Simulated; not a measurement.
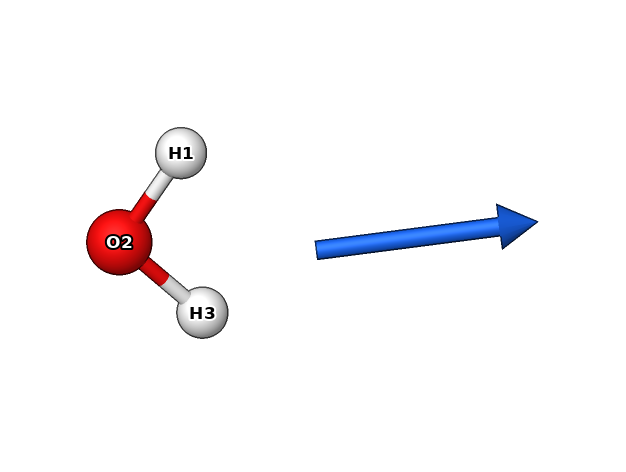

The arrow beside the molecule shows the direction of the dipole moment, from the negative to the positive end (its length means nothing). The geometry was computed by an optimisation with PBE0-D4/def2-TZVP. Level of theory: RKS PBE0-D4/def2-TZVP.

Question: How large is the dipole moment?

Answer: 2.07 D; it points from the side of O2 to the side of H1, H3 (the outermost atoms at the two ends).

A run of the PBE0-D4/def2-TZVP relaxation behind this (3 atoms in its input) took 0.55 s (wall time) on 4 threads of Arm Neoverse V2. The host was shared, and the program was a development build.
